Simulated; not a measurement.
```sh
dft run in.yaml --threads 2 --pin off --events-out ev --progress --plain --max-ram 4352MiB
```

```yaml
crystal:
  periodic: [false, false, false]
  atoms:
    - {symbol: C, position_ang: [-0.899022, 0.739391, -0.975589]}
    - {symbol: C, position_ang: [0.323458, 0.655460, -0.638760]}
    - {symbol: C, position_ang: [1.323966, 0.144381, 0.112386]}
    - {symbol: Al, position_ang: [-0.831331, -0.645146, 0.525212]}
    - {symbol: H, position_ang: [-1.479213, 1.295166, -1.690666]}
    - {symbol: H, position_ang: [1.958378, -0.637579, -0.292113]}
    - {symbol: H, position_ang: [1.705945, 0.706086, 0.958636]}
    - {symbol: H, position_ang: [-0.859266, -2.152384, 0.047353]}
    - {symbol: H, position_ang: [-1.242916, -0.105372, 1.953540]}
basis:
  gaussian: {orbitals: def2-TZVPP}
hamiltonian: {xc: {name: wB97M-V}}
```

Work out the structure from the coordinates.

It has 9 atoms: 3 carbon, 5 hydrogen and 1 aluminium (C₃H₅Al). This geometry has Cs symmetry.

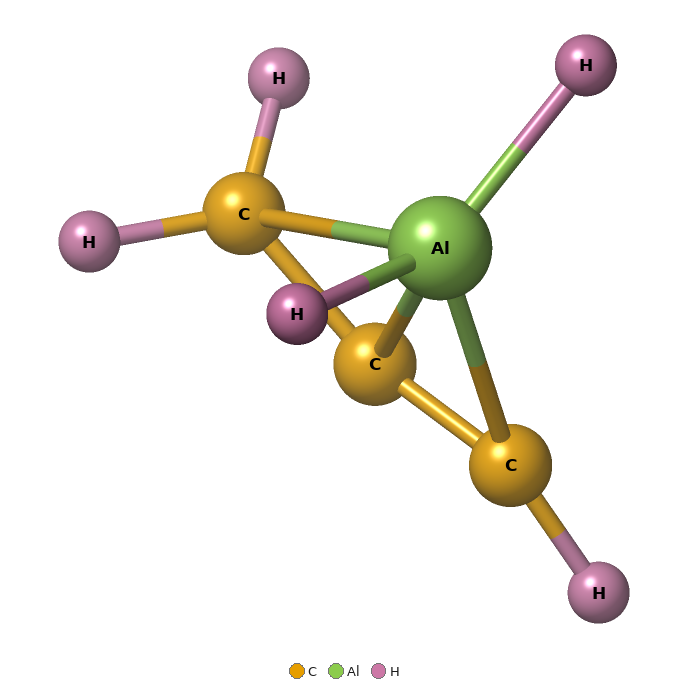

Time and hardware: a run of the wB97M-V/def2-TZVPP calculation behind this (9 atoms in its input) took 10 s on 2 threads of Arm Neoverse V1. The host was shared with other jobs. The program was a development build.
